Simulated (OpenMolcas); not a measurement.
**Single-point calculation of BBr2Cl (part 3 of 3)**

Continued. System: BBr2Cl, SMILES ClB(Br)Br. Method: CASSCF/ANO-RCC-VDZP, DKH2 (OpenMolcas 26.06). The geometry comes from this level: GFN2-xTB.

Geometry of the input (Å):
```
Cl -0.2006  -1.6465  0.6311
B  -0.0143  -0.0440  0.0263
Br 1.2640  1.1215  0.7597
Br -1.0492  0.5690  -1.4172
```

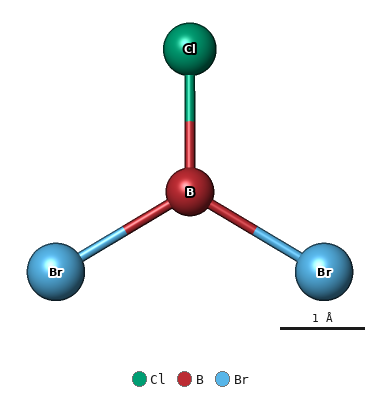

*The input geometry (ball-and-stick view, seen on its broad side).*

What the program printed, continued:
```
                    ************************************************
                    **** Cartesian Coordinates / bohr, angstrom ****
                    ************************************************

     Center  Label                x              y              z                     x              y              z
        1      CL1             -0.379003      -3.111510       1.192701             -0.200560      -1.646540       0.631150
        2      B2              -0.027080      -0.083110       0.049794             -0.014330      -0.043980       0.026350
        3      BR3              2.388689       2.119328       1.435682              1.264040       1.121500       0.759730
        4      BR4             -1.982606       1.075311      -2.678195             -1.049150       0.569030      -1.417240

                    ***************************************
                    *    InterNuclear Distances / bohr    *
                    ***************************************

               1 CL1           2 B2            3 BR3           4 BR4
    1 CL1      0.000000
    2 B2       3.255962        0.000000
    3 BR3      5.922907        3.550684        0.000000
    4 BR4      5.923246        3.550768        6.092797        0.000000

                    *******************************************
                    *    InterNuclear Distances / angstrom    *
                    *******************************************

               1 CL1           2 B2            3 BR3           4 BR4
    1 CL1      0.000000
    2 B2       1.722981        0.000000
    3 BR3      3.134267        1.878941        0.000000
    4 BR4      3.134447        1.878985        3.224170        0.000000
--

            Nuclear Potential Energy            526.64352676 au

--- Stop Module: gateway /rc=_RC_ALL_IS_WELL_ ---
--- Module gateway spent 4 seconds ---

--- Start Module: seward ---

                                              &SEWARD

                       available to each process: 1.9 GB of memory, 1 thread

               SEWARD will generate:
                  Multipole Moment integrals up to order  2
                  Kinetic Energy integrals
                  Nuclear Attraction integrals (point charge)
                  One-Electron Hamiltonian integrals
                  Velocity integrals
                  Relativistic Douglas-Kroll-Hess integrals:
                    - Parametrization         : EXP
                    - DKH order of Hamiltonian: 2
                    - DKH order of Properties : 0
                         - multipole moment operators
                         - electric potential operators
                         - contact operators
                  Orbital angular momentum around (  0.0907   0.6986  -0.2738 )
                  Velocity quadrupole around (  0.0907   0.6986  -0.2738 )
                  Atomic mean-field integrals
                  RI decomposed two-electron repulsion integrals stored Cholesky style
                   - acCD auxiliary basis
                   - CD Threshold:   1.00E-04

                   Integrals are discarded if absolute value <: 1.00E-14
                   Integral cutoff threshold is set to       <: 1.00E-16

            Nuclear Potential Energy            526.64352676 au

      Basis set specifications :
      Symmetry species         a
      Basis functions           86

--- Stop Module: seward /rc=_RC_ALL_IS_WELL_ ---
--- Module seward spent 6 seconds ---

>>> COPY step2.RunFile RUNFIL2

--- Start Module: expbas ---

                                              &EXPBAS

                       available to each process: 1.9 GB of memory, 1 thread

 Header on input orbitals file:
* RASSCF average (pseudo-natural) orbitals

 Information from input runfile
           Number of symmetries    1
      Number of basis functions   50

 Information from expanded basis set runfile
           Number of symmetries    1
      Number of basis functions   86
 New orbitals have been built in file EXPORB
--- Stop Module: expbas /rc=_RC_ALL_IS_WELL_ ---

--- Start Module: rasscf ---

                                              &RASSCF

                       available to each process: 1.9 GB of memory, 1 thread

      Header of the ONEINT file:
      --------------------------

      OrdInt status: non-squared

      Cartesian coordinates in angstrom:
      -----------------------------------------------------
      No.  Label        X            Y            Z
      -----------------------------------------------------
       1   CL1       -0.20056000  -1.64654000   0.63115000
       2   B2        -0.01433000  -0.04398000   0.02635000
       3   BR3        1.26404000   1.12150000   0.75973000
       4   BR4       -1.04915000   0.56903000  -1.41724000
      -----------------------------------------------------
      Nuclear repulsion energy =  526.64352676

++    Wave function specifications:
      -----------------------------

      Number of closed shell electrons          86
      Number of electrons in active shells       6
      Max number of holes in RAS1 space          0
      Max nr of electrons in RAS3 space          0
      Number of inactive orbitals               43
      Number of active orbitals                  4
      Number of secondary orbitals              39
      Spin quantum number                      0.0
      State symmetry                             1
--

++    Orbital specifications:
      -----------------------

      Symmetry species                           1
                                                 a
      Frozen orbitals                            0
      Inactive orbitals                         43
      Active orbitals                            4
      RAS1 orbitals                              0
      RAS2 orbitals                              4
      RAS3 orbitals                              0
      Secondary orbitals                        39
      Deleted orbitals                           0
      Number of basis functions                 86
--

++    CI expansion specifications:
      ----------------------------

      Number of CSFs                            10
      Number of spin combinations               10
      Number of determinants                    16
      Number of root(s) required                 1
      Root chosen for geometry opt.              1
      CI root used                               1

      highest root included in the CI            1
      max. size of the explicit Hamiltonian     10
--

++    Optimization specifications:
      ----------------------------

      RASSCF algorithm: LK RI/DF
      Maximum number of macro iterations       200
      Maximum number of SX iterations          100
      Threshold for RASSCF energy            1.000E-08
      Threshold for max MO rotation          1.000E-01
      Threshold for max BLB element          1.000E-04
      Level shift parameter                  5.000E-01
      Make Quasi-Newton update
--

      The MO-coefficients are taken from the file:
      step2.ExpOrb
      Title:Basis set expanded orbital file EXPORB

      Total molecular charge    0.00

      ************************************************************************************************************************
      *                                            Wave function control section                                             *
      ************************************************************************************************************************

                                         RASSCF iterations: Energy and convergence statistics
                                         ----------------------------------------------------

          iter iter root      energy       change     param      element    value   shift minimum  type update hh:mm:ss
 Nr of preliminary CI iterations:   1
      Total energies have been shifted. Add                -5000.00 au
        1   1   13    1  -694.20264266    0.00E+00   8.55E-02   37  53 1  1.20E-01*  0.01   0.00    SX    NO    0:00:00
        2   1   32    1  -694.36706931   -1.64E-01*  5.36E-02   38  50 1 -7.83E-02*  0.00   0.00    SX    NO    0:00:00
        3   1   14    1  -694.38297035   -1.59E-02* -8.41E-02   38  50 1  2.41E-02*  0.00   0.00    SX    NO    0:00:00
        4   1   16    1  -694.38539316   -2.42E-03* -7.46E-02   37  49 1  2.37E-02*  0.00   0.00    SX    NO    0:00:00
        5   1   13    1  -694.38626298   -8.70E-04* -3.60E-02   38  50 1  1.35E-02*  0.00   0.62    QN   YES    0:00:00
        6   1   13    1  -694.38674146   -4.78E-04*  4.92E-02   43  48 1 -1.01E-03*  0.00   1.19    QN   YES    0:00:00
        7   1   12    1  -694.38679173   -5.03E-05*  8.42E-02   38  50 1  6.44E-04*  0.00   2.39    QN   YES    0:00:00
        8   1   12    1  -694.38683416   -4.24E-05*  2.89E-02   45  81 1 -6.36E-04*  0.00   1.19    QN   YES    0:00:00
        9   1   11    1  -694.38684460   -1.04E-05*  5.58E-03   45  81 1 -4.26E-04*  0.00   1.60    QN   YES    0:00:00
       10   1   11    1  -694.38684883   -4.22E-06*  7.64E-03   39  48 1 -1.17E-04*  0.00   1.27    QN   YES    0:00:00
       11   1   10    1  -694.38684959   -7.66E-07*  7.15E-03   37  49 1 -9.14E-05   0.00   1.46    QN   YES    0:00:00
       12   1    9    1  -694.38684987   -2.78E-07* -3.52E-03   37  53 1  5.15E-05   0.00   1.30    QN   YES    0:00:00
       13   1    8    1  -694.38684995   -7.76E-08* -2.69E-03   37  53 1  1.88E-05   0.00   1.42    QN   YES    0:00:00
       14   1    8    1  -694.38684999   -3.91E-08* -4.02E-03   39  48 1  1.51E-05   0.00   1.57    QN   YES    0:00:00
       15   1    8    1  -694.38685002   -3.87E-08* -8.91E-03   37  53 1 -2.74E-05   0.00   2.19    QN   YES    0:00:00
       16   1    8    1  -694.38685009   -6.48E-08*  1.16E-02   37  53 1 -3.74E-05   0.00   1.92    QN   YES    0:00:00
       17   1    8    1  -694.38685016   -6.75E-08* -1.23E-02   38  50 1 -2.97E-05   0.00   1.88    QN   YES    0:00:00
       18   1    8    1  -694.38685022   -6.11E-08* -1.01E-02   46  83 1  1.08E-05   0.00   1.72    QN   YES    0:00:00
       19   1    8    1  -694.38685027   -4.75E-08* -9.10E-03   37  53 1  1.13E-05   0.00   1.79    QN   YES    0:00:00
       20   1    8    1  -694.38685031   -4.29E-08* -9.24E-03   37  53 1  2.12E-05   0.00   1.86    QN   YES    0:00:00
       21   1    8    1  -694.38685035   -4.12E-08* -8.24E-03   38  50 1  2.21E-05   0.00   1.84    QN   YES    0:00:00
       22   1    8    1  -694.38685038   -3.32E-08* -5.35E-03   38  50 1  1.25E-05   0.00   1.65    QN   YES    0:00:00
       23   1    7    1  -694.38685040   -2.06E-08* -3.41E-03   45  86 1 -6.59E-06   0.00   1.62    QN   YES    0:00:00
       24   1    7    1  -694.38685042   -1.36E-08* -3.15E-03   37  53 1 -8.27E-06   0.00   1.78    QN   YES    0:00:00
       25   1    7    1  -694.38685043   -1.17E-08*  2.94E-03   38  50 1 -1.00E-05   0.00   1.75    QN   YES    0:00:00
       26   1    7    1  -694.38685044   -8.72E-09  -1.69E-03   38  50 1 -6.94E-06   0.00   1.56    QN   YES    0:00:00
      Convergence after 26 iterations
       27   1    7    1  -694.38685044   -3.68E-09  -1.69E-03   37  50 1  3.02E-06   0.00   1.56    QN   YES    0:00:00

      ************************************************************************************************************************
                                                      Wave function printout:
                       occupation of active orbitals, and spin coupling of open shells (u,d: Spin up or down)
      ************************************************************************************************************************

      Note: transformation to natural orbitals
      has been made, which may change the order of the CSFs.

      printout of CI-coefficients larger than  0.05 for root  1
      energy=   -5694.386850
      conf/sym  1111     Coeff  Weight
             1  2220   0.99503 0.99009
             8  2022  -0.09590 0.00920

      Natural orbitals and occupation numbers for root  1
      sym 1:   1.999372   1.981606   1.999210   0.019811

      ************************************************************************************************************************
      *                                                    Final results                                                     *
      ************************************************************************************************************************

++    Final optimization conditions:
      ------------------------------

      Average CI energy                           -5694.38685044
      RASSCF energy for state  1                  -5694.38685044
      Super-CI energy                                -0.00000000
      RASSCF energy change                           -0.00000000
      Max change in MO coefficients               1.625E-03
      Max non-diagonal density matrix element    -1.685E-03
      Maximum BLB matrix element                  3.022E-06
      (orbital pair  37,  50 in symmetry   1)
      Norm of electronic gradient            1.162E-05
--

      Final state energy(ies):
      ------------------------

::    RASSCF root number  1 Total energy:  -5694.38685044
      Von Neumann Entropy (Root   1) =  0.08018

      Mulliken population analysis for root number:  1
      -----------------------------------------------

++    Molecular charges:
      ------------------

      Mulliken charges per centre
      ---------------------------

                CL1     B2      BR3     BR4
      Total   17.1208  4.7096 35.0951 35.0744

      N-E     -0.1208  0.2904 -0.0951 -0.0744

      Total electronic charge=   92.000000

      Total            charge=   -0.000000
--

      Expectation values of various properties for root number:  1
      -----------------------------------------------------------

++    Molecular properties:
      ---------------------

      Charge (e):
                      =   -0.0000
      Dipole Moment (debye):
      Origin of the operator (angstrom)=    0.0480    0.3697   -0.1449
                   X= -7.0624E-02               Y=  2.2384E-02               Z= -6.0526E-02           Total=  9.5667E-02
      Quadrupole Moment (debye*angstrom):
      Origin of the operator (angstrom)=    0.0480    0.3697   -0.1449
                  XX= -5.4354E+01              XY= -7.9188E-02              XZ=  6.7504E-02              YY= -5.4788E+01
                  YZ=  9.2181E-02              ZZ= -5.4340E+01
      In traceless form (debye*angstrom)
                  XX=  2.0970E-01              XY= -1.1878E-01              XZ=  1.0126E-01              YY= -4.4036E-01
                  YZ=  1.3827E-01              ZZ=  2.3067E-01
--

      LoProp population analysis for root number:  1
      -----------------------------------------------

++    LoProp analysis:
      ----------------

++    Static properties:
      ------------------

      LoProp Charges per center

                   CL1      B2       BR3      BR4
      Nuclear     17.0000   5.0000  35.0000  35.0000
      Electronic -17.0504  -4.9179 -35.0219 -35.0098

      Total       -0.0504   0.0821  -0.0219  -0.0098
--

      Natural Bond Order analysis for root number:  1

++    Natural Bond Order analysis
      ---------------------------
      Based on LoProp computed density
      -------------------------------------------------------------------------------------
      Atom A       Atom B       Bond Order
      -------------------------------------------------------------------------------------
      NBO located      0.964 non-bonded electrons on atom CL1
      NBO located      0.999 non-bonded electrons on atom CL1
      NBO located      1.000 non-bonded electrons on atom CL1
      NBO located      1.000 non-bonded electrons on atom CL1
      NBO located      1.000 non-bonded electrons on atom CL1
      NBO located      1.000 non-bonded electrons on atom CL1
      NBO located      0.994 non-bonded electrons on atom B2
      NBO located      1.003 non-bonded electrons on atom BR3
      NBO located      1.000 non-bonded electrons on atom BR3
      NBO located      1.000 non-bonded electrons on atom BR3
      NBO located      1.000 non-bonded electrons on atom BR3
      NBO located      1.000 non-bonded electrons on atom BR3
      NBO located      1.000 non-bonded electrons on atom BR3
      NBO located      1.000 non-bonded electrons on atom BR3
      NBO located      1.000 non-bonded electrons on atom BR3
      NBO located      1.000 non-bonded electrons on atom BR3
      NBO located      1.000 non-bonded electrons on atom BR3
      NBO located      1.000 non-bonded electrons on atom BR3
      NBO located      1.000 non-bonded electrons on atom BR3
      NBO located      1.000 non-bonded electrons on atom BR3
      NBO located      1.000 non-bonded electrons on atom BR3
      NBO located      1.019 non-bonded electrons on atom BR4
      NBO located      0.999 non-bonded electrons on atom BR4
      NBO located      1.000 non-bonded electrons on atom BR4
      NBO located      1.000 non-bonded electrons on atom BR4
      NBO located      1.000 non-bonded electrons on atom BR4
      NBO located      1.000 non-bonded electrons on atom BR4
      NBO located      1.000 non-bonded electrons on atom BR4
      NBO located      1.000 non-bonded electrons on atom BR4
      NBO located      1.000 non-bonded electrons on atom BR4
      NBO located      1.000 non-bonded electrons on atom BR4
      NBO located      1.000 non-bonded electrons on atom BR4
      NBO located      1.000 non-bonded electrons on atom BR4
      NBO located      1.000 non-bonded electrons on atom BR4
      NBO located      1.000 non-bonded electrons on atom BR4
      NBO located      1.000 non-bonded electrons on atom BR4
      The remaining   11.050 electrons are to be considered as diffuse
--

--

      Average orbitals are written to the RASORB file
      Natural orbitals for root   1 are written to the RASORB.1 file
      Spin density orbitals for root   1 are written to the SPDORB.1 file

--- Stop Module: rasscf /rc=_RC_ALL_IS_WELL_ ---
--- Module rasscf spent 12 seconds ---

.##################.
.# Happy landing! #.
.##################.

    Timing: Wall=48.22 User=44.55 System=3.52
```

Key numbers:

```tsv
quantity	value
outcome	converged
total energy	−5694.386850 hartree
CASSCF energy	−5694.386850 hartree
basis functions	86
wall time	49 s
peak memory	0.42 GiB
```

Remarks:

Also noted for this run: an active orbital turned away from the chosen space; an active orbital is nearly full or empty.

Hardware used: one thread of Arm Neoverse N1. The host was shared with other jobs.
